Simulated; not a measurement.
Consider VCuC4N4.

```
V Cu C N
1.0
     5.91824    0.00000    0.00000
     0.00000    5.91824    0.00000
     0.00000    0.00000    5.91824
V Cu C N
1 1 4 4
Direct
  0.00000 0.00000 0.00000
  0.50000 0.50000 0.50000
  0.19694 0.19694 0.19694
  0.19694 0.80306 0.80306
  0.80306 0.19694 0.80306
  0.80306 0.80306 0.19694
  0.31121 0.31121 0.31121
  0.31121 0.68879 0.68879
  0.68879 0.31121 0.68879
  0.68879 0.68879 0.31121
```

Space group P-43m; a structure generated by program, which may or may not match a known phase; spin-polarised.

All numbers below come from DFT PBE, scalar-relativistic, plane waves, PAW.

**What can the converged valence pseudo-density, electron localisation function and spin density tell about the bonding?**

C–N (1.17 Å): ρ is about 3.5 e/Å³ halfway; the ELF peaks at about 0.85 between the atoms (inside overlapping PAW spheres, so only a guide) (a multiple bond).
Cu–N (1.94 Å): the density is about 0.69 e/Å³ at the midpoint; the ELF peaks at about 0.90 in the valence shell of N, 0.6 Å from its nucleus, and is about 0.20 at the midpoint.
V–C (2.02 Å): ρ at the midpoint is about 0.71 e/Å³; the ELF peaks at about 0.95 in the valence shell of C, 0.6 Å from its nucleus, and is about 0.40 at the midpoint.
The largest spin moments sit on V: +1.3 μB in one cell of 10 atoms, with smaller moments on other sites: Cu (up to +0.05 μB): parallel main moments, as they must be, since the calculation's own cell holds one magnetic site. The cell of the calculation (10 atoms) carries 2.0 μB of net spin moment.

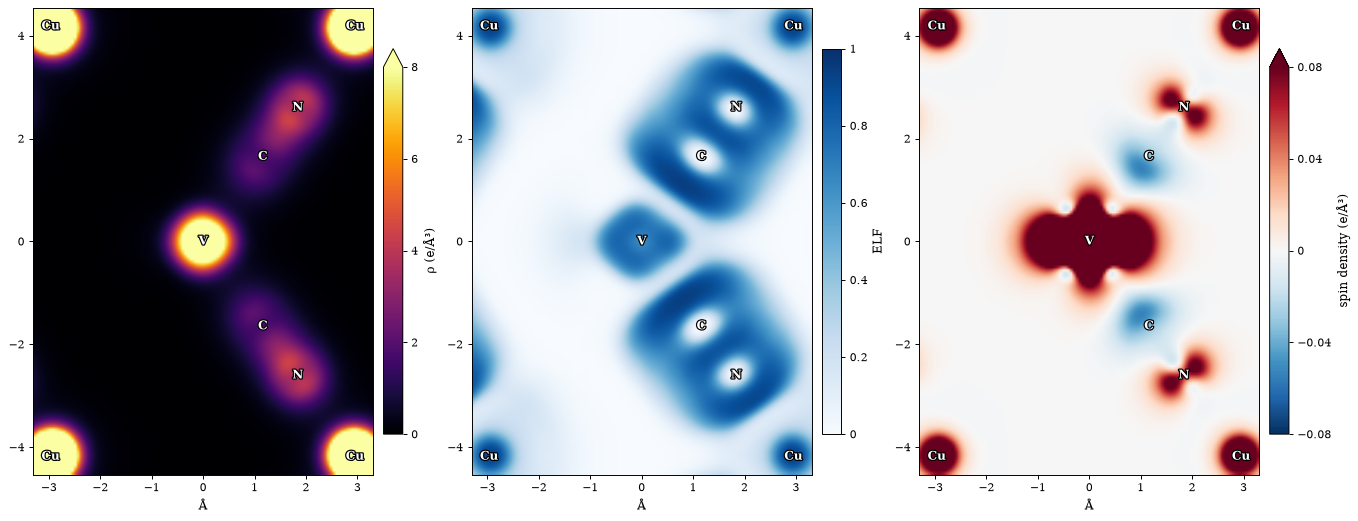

Computed valence pseudo-density, electron localisation function and spin density on the (11̄0) plane of the conventional cell, in this order. 

Time and hardware: the PBE cell relaxation behind this (10 atoms in its input) needed 4.8 min (wall time) on one thread of Arm Neoverse N1, with a peak memory of 0.63 GiB. Launch command: `dft run input.yaml --threads 1 --pin off --max-ram 2560MiB --backend cpu --events-out ev --progress --plain --runs-dir out`. The host was shared with other jobs. The program was a development build.
